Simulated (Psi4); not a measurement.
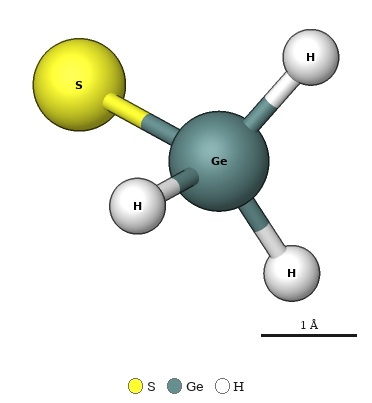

The input geometry (ball-and-stick view, seen at a tilt). Sticks mark near contacts. Bond lengths as drawn: Ge–H 1.53 Å and Ge–S 2.22 Å.

**Run report: GeH3S (charge +1), single-point calculation**

- system: GeH3S, charge +1
- method: r2SCAN-3c/def2-mTZVPP, RKS (Psi4 1.11)

The run did not end well. The geometry was optimised with r2SCAN-3c/def2-mTZVPP.

Input (calc.py):
```python
import psi4

psi4.set_memory('1600 MB')
psi4.set_num_threads(1)
psi4.set_output_file('run.log', False)

geom = psi4.geometry("""
1 1
S      2.66031675    -0.61345423     2.80083112
Ge    -0.20848970     0.00639861    -0.18965858
H     -1.91926065     2.24029867     0.47739017
H      1.34970665     0.61354494    -2.55441272
H     -1.77794127    -2.38448477    -0.61687086
units au
symmetry c1
""")

result = psi4.energy('r2scan-3c', molecule=geom)
print(f'r2scan-3c energy: {result:.10f} Eh')
```

Machine: 1 thread of Intel Xeon (Granite Rapids), 128 GiB of memory available, shared host.

Launched with:
```bash
python calc.py
```

Output:
```
h
    h
    h

    -----------------------------------------------------------------------

    Memory:     1.5 GiB
    Threads:    1
                ecpint, einsums, f̶o̶r̶t̶e̶, gauxc, gcp, g̶d̶m̶a̶, geometric, g̶p̶u̶_̶d̶f̶c̶c̶,
                i̶n̶t̶e̶g̶r̶a̶t̶o̶r̶x̶x̶, i̶p̶i̶, libefp, m̶d̶i̶, m̶p̶2̶d̶, m̶r̶c̶c̶, ooo,
                o̶p̶e̶n̶f̶e̶r̶m̶i̶o̶n̶p̶s̶i̶4̶, pcmsolver, p̶s̶i̶4̶f̶o̶c̶k̶c̶i̶, p̶s̶i̶x̶a̶s̶,
                p̶y̶e̶i̶n̶s̶u̶m̶s̶, r̶e̶s̶p̶, s̶i̶m̶i̶n̶t̶, s̶n̶s̶m̶p̶2̶,
                v̶2̶r̶d̶m̶_̶c̶a̶s̶s̶c̶f̶

   => Loading Basis Set <=

    Name: DEF2-MTZVPP
    Role: ORBITAL
    Keyword: BASIS

   => R2SCAN3C: Empirical Dispersion <=

        a1 =       0.420000
        a2 =       5.650000
       alp =      16.000000
        s6 =       1.000000
        s8 =       0.000000
        s9 =       2.000000
        ga =       2.000000
        gc =       1.000000
        wf =       6.000000

         ---------------------------------------------------------
                                   SCF
                              RKS Reference
                        1 Threads,   1525 MiB Core
         ---------------------------------------------------------

  ==> Geometry <==

    Molecular point group: c1
    Full point group: C1

    Geometry (in Bohr), charge = 1, multiplicity = 1:

       Center              X                  Y                   Z               Mass
    ------------   -----------------  -----------------  -----------------  -----------------
         S            2.042613927921    -0.442062939136     2.132305567617    31.972071174400
         GE          -0.826192522079     0.177789900864    -0.858184132383    73.921177761000
         H           -2.536963472079     2.411689960864    -0.191135382383     1.007825032230
         H            0.732003827921     0.784936230864    -3.222938272383     1.007825032230
         H           -2.395644092079    -2.213093479136    -1.285396412383     1.007825032230

  Running in c1 symmetry.

  Rotational constants: A =      2.65447  B =      0.14427  C =      0.14424 [cm^-1]
  Rotational constants: A =  79578.92005  B =   4325.24881  C =   4324.16834 [MHz]
  Nuclear repulsion =  164.283610560821103

  Charge       = 1
  Multiplicity = 1
  Electrons    = 50
  Nalpha       = 25
  Nbeta        = 25

  ==> Algorithm <==

  SCF Algorithm Type is DF.
  DIIS enabled.
  MOM disabled.
  Fractional occupation disabled.
  Guess Type is SAD.
  Energy threshold   = 1.00e-06
  Density threshold  = 1.00e-06
  Integral threshold = 1.00e-12

  ==> Primary Basis <==

  Basis Set: DEF2-MTZVPP
    Blend: DEF2-MTZVPP
    Number of shells: 34
    Number of basis functions: 78
    Number of Cartesian functions: 83
    Spherical Harmonics?: true
    Max angular momentum: 2

  ==> DFT Potential <==

   => LibXC <=

    Version 7.1.2

   => Composite Functional: R2SCAN3C <=

    Deriv               =              1
    GGA                 =           TRUE
    Meta                =           TRUE

    Exchange Hybrid     =          FALSE
    MP2 Hybrid          =          FALSE

   => Exchange Functionals <=

    1.0000   XC_MGGA_X_R2SCAN

   => Correlation Functionals <=

    1.0000   XC_MGGA_C_R2SCAN

   => LibXC Density Thresholds  <==

    XC_MGGA_C_R2SCAN:  1.00E-15
    XC_MGGA_X_R2SCAN:  1.00E-11

   => Molecular Quadrature <=

    Radial Scheme          =       TREUTLER
    Pruning Scheme         =           NONE
    Nuclear Scheme         =       TREUTLER

    Blocking Scheme        =         OCTREE
    BS radius alpha        =              1
    Pruning alpha          =              1
    Radial Points          =             75
    Spherical Points       =            302
    Total Points           =         107767
    Total Blocks           =            865
    Max Points             =            256
    Max Functions          =             76
    Weights Tolerance      =       1.00E-15

   => Loading Basis Set <=

    Name: (DEF2-MTZVPP AUX)
    Role: JKFIT
    Keyword: DF_BASIS_SCF

  ==> Integral Setup <==

  DFHelper Memory: AOs need 0.023 GiB; user supplied 0.628 GiB.
  SCF_SUBTYPE=INCORE selected. In-core MEM_DF algorithm will be used.
  Using in-core AOs.

  ==> MemDFJK: Density-Fitted J/K Matrices <==

    J tasked:                   Yes
    K tasked:                    No
    wK tasked:                   No
    Memory [MiB]:               642
    Algorithm:                 Core
    Schwarz Cutoff:           1E-12
    Mask sparsity (%):       1.5122
    Fitting Condition:        1E-10

   => Auxiliary Basis Set <=

  Basis Set: (DEF2-MTZVPP AUX)
    Blend: DEF2-UNIVERSAL-JKFIT
    Number of shells: 116
    Number of basis functions: 448
    Number of Cartesian functions: 586
    Spherical Harmonics?: true
    Max angular momentum: 5

  Cached 100.0% of DFT collocation blocks in 0.490 [GiB].

  Minimum eigenvalue in the overlap matrix is 1.0953448332E-02.
  Reciprocal condition number of the overlap matrix is 2.7092125693E-03.
    Using symmetric orthogonalization.

  ==> Pre-Iterations <==

  SCF Guess: Superposition of Atomic Densities via on-the-fly atomic UHF (no occupation information).

   -------------------------
    Irrep   Nso     Nmo
   -------------------------
     A         78      78
   -------------------------
    Total      78      78
   -------------------------

  ==> Iterations <==

                           Total Energy        Delta E     RMS |[F,P]|

   @DF-RKS iter SAD: -2473.71088512116603   -2.47371e+03   0.00000e+00
   @DF-RKS iter   1: -2474.71331849620356   -1.00243e+00   4.05748e-02 DIIS/ADIIS
   @DF-RKS iter   2: -2447.28132934240557    2.74320e+01   1.62921e-01 ADIIS
   @DF-RKS iter   3: -2474.36799267630295   -2.70867e+01   4.05377e-02 DIIS/ADIIS
   @DF-RKS iter   4: -2476.21616996060129   -1.84818e+00   7.93250e-03 DIIS/ADIIS
   @DF-RKS iter   5: -2475.58870707663436    6.27463e-01   1.12746e-02 DIIS/ADIIS
   @DF-RKS iter   6: -2476.49139687659272   -9.02690e-01   2.16248e-03 DIIS/ADIIS
   @DF-RKS iter   7: -2476.49861210147401   -7.21522e-03   2.14918e-03 DIIS/ADIIS
   @DF-RKS iter   8: -2476.52312849354621   -2.45164e-02   7.51199e-04 DIIS/ADIIS
   @DF-RKS iter   9: -2476.51541237290394    7.71612e-03   1.12837e-03 DIIS/ADIIS
[... 81 lines of further cycles ...]
   @DF-RKS iter  91: -2476.51650273284304    8.12702e-04   1.04581e-03 DIIS/ADIIS
   @DF-RKS iter  92: -2476.51685213505107   -3.49402e-04   1.01171e-03 DIIS/ADIIS
   @DF-RKS iter  93: -2476.51860342988402   -1.75129e-03   8.28942e-04 DIIS/ADIIS
   @DF-RKS iter  94: -2476.52314395754183   -4.54053e-03   7.49821e-04 DIIS/ADIIS
   @DF-RKS iter  95: -2476.52309349028428    5.04673e-05   7.50560e-04 DIIS/ADIIS
   @DF-RKS iter  96: -2476.51882176217669    4.27173e-03   8.02082e-04 DIIS/ADIIS
   @DF-RKS iter  97: -2476.52239942858841   -3.57767e-03   8.26986e-04 DIIS/ADIIS
   @DF-RKS iter  98: -2476.52273895330381   -3.39525e-04   7.91474e-04 DIIS/ADIIS
   @DF-RKS iter  99: -2476.51859208820679    4.14687e-03   8.27013e-04 DIIS/ADIIS
   @DF-RKS iter 100: -2476.51462965284509    3.96244e-03   1.42006e-03 DIIS/ADIIS

PsiException: Could not converge SCF iterations in 100 iterations.

  Failed to converge.
```

Standard output:
```
Traceback (most recent call last):
  [frames left out]
psi4.driver.p4util.exceptions.SCFConvergenceError: Could not converge SCF iterations in 100 iterations.
```

What the run reported:

| quantity | value |
| --- | --- |
| outcome | not converged |
| wall time | 34 s |
| peak memory | 0.75 GiB |

What went wrong:

The run did not converge: “psi4.driver.p4util.exceptions.SCFConvergenceError: Could not converge SCF iterations in 100 iterations.” Its last values are not results.
